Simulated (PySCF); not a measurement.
## LuN$_{2}$ (charge +3): single-point calculation

- system: LuN$_{2}$, charge +3
- method: RKS B3LYP, Lu def2-SVP with ECP28, N def2-SVP; non-relativistic Hamiltonian with a scalar-relativistic core potential; density fitting (PySCF 2.14.0)

It belongs to a series of runs on one base structure; here: singlet excitations, Tamm-Dancoff B3LYP.

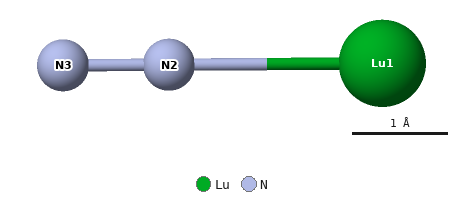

The structure as given in the input (ball-and-stick view, seen at a tilt; atoms are numbered from 1 in the order of the input). Sticks mark near contacts. Bond lengths as drawn: Lu–N 2.25 Å and N–N 1.12 Å.

## The input
```python
mol = gto.M(atom='''
Lu     0.00000    -0.00000    -0.32234
N     -0.00000     0.00000     1.92437
N     -0.00000     0.00000     3.03957''',
    basis={'Lu': 'def2-SVP', 'N': 'def2-SVP'},
    ecp={'Lu': 'def2-SVP'},
    charge=3, spin=0)
mf = dft.RKS(mol, xc='B3LYP')
mf.grids.atom_grid = (50, 194)  # f atoms: at least (60, 302), unpruned
mf = mf.density_fit()  # Lu def2-universal-JKFIT, N def2-universal-JKFIT
mf.conv_tol = 1e-08; mf.max_cycle = 55
mf.kernel(dm0)
```

The script is an equivalent of the set-up of the self-consistent field. The run itself was carried out by a driver, which started from the orbitals of the step before it where there was one and computed the further properties.

Hardware: 2 threads of Arm Neoverse V2, 24 GiB of memory available, shared host.

Command:
```bash
OMP_NUM_THREADS=2 python <driver script>
```

## Output
```
init E= -1344.19657579963
  HOMO = -1.054071632895  LUMO = -0.811817962891615  gap/eV = 6.59206
cycle= 1 E= -1344.19926254572  delta_E= -0.00269  |g|= 0.195  |ddm|= 0.18
  HOMO = -1.05018623852089  LUMO = -0.812621863926383  gap/eV = 6.46446
cycle= 2 E= -1344.19493707294  delta_E= 0.00433  |g|= 0.392  |ddm|= 0.113
  HOMO = -1.05071067218413  LUMO = -0.815468866504903  gap/eV = 6.40126
cycle= 3 E= -1344.20051041403  delta_E= -0.00557  |g|= 0.0204  |ddm|= 0.0812
  HOMO = -1.05338384854801  LUMO = -0.81431142983087  gap/eV = 6.50549
cycle= 4 E= -1344.20053918194  delta_E= -2.88e-05  |g|= 0.00573  |ddm|= 0.0145
  HOMO = -1.05263164497401  LUMO = -0.814414105633673  gap/eV = 6.48223
cycle= 5 E= -1344.20054398802  delta_E= -4.81e-06  |g|= 0.00271  |ddm|= 0.00499
  HOMO = -1.05253862250959  LUMO = -0.814418652475829  gap/eV = 6.47957
cycle= 6 E= -1344.2005453949  delta_E= -1.41e-06  |g|= 0.000217  |ddm|= 0.00166
  HOMO = -1.05258403595218  LUMO = -0.814423219576087  gap/eV = 6.48069
cycle= 7 E= -1344.20054540391  delta_E= -9.01e-09  |g|= 1.99e-05  |ddm|= 0.000184
  HOMO = -1.05258425514273  LUMO = -0.814422981028119  gap/eV = 6.48070
```

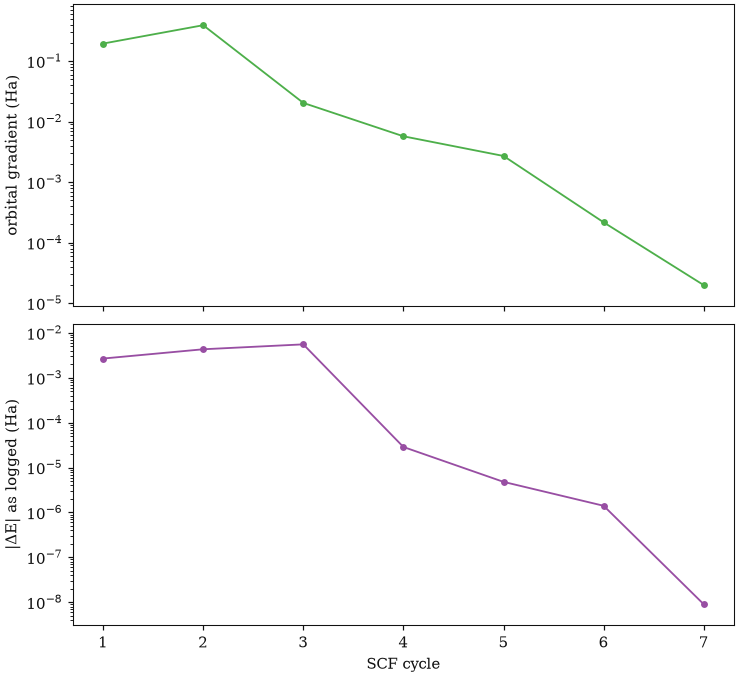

Convergence of the self-consistent field: orbital gradient and size of the energy change against the SCF cycle. The residual comes down, with one marked jump up, by a factor of about 2, at step 2.

```
Extra cycle  E= -1344.20054540389  delta_E= 2.46e-11  |g|= 2.47e-05  |ddm|= 2.49e-05
converged SCF energy = -1344.20054540389
```

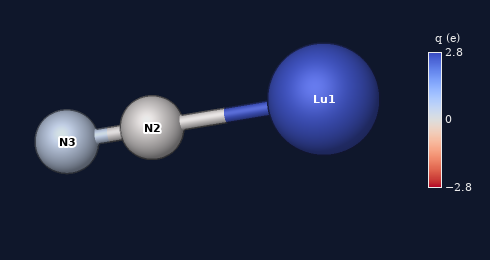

Mulliken charges, as the colour of each atom (ball-and-stick view, seen at a tilt; atoms are numbered from 1 in the order of the input; Mulliken charges depend strongly on the basis). By element: Lu +2.68 and N −0.07 to +0.39 e.

## Key numbers

- outcome: converged
- total energy: −1344.200545 hartree
- HOMO: −28.64 eV
- LUMO: −22.16 eV
- wall time: 21 s (CPU time 43 s)
- peak memory: 1.5 GiB
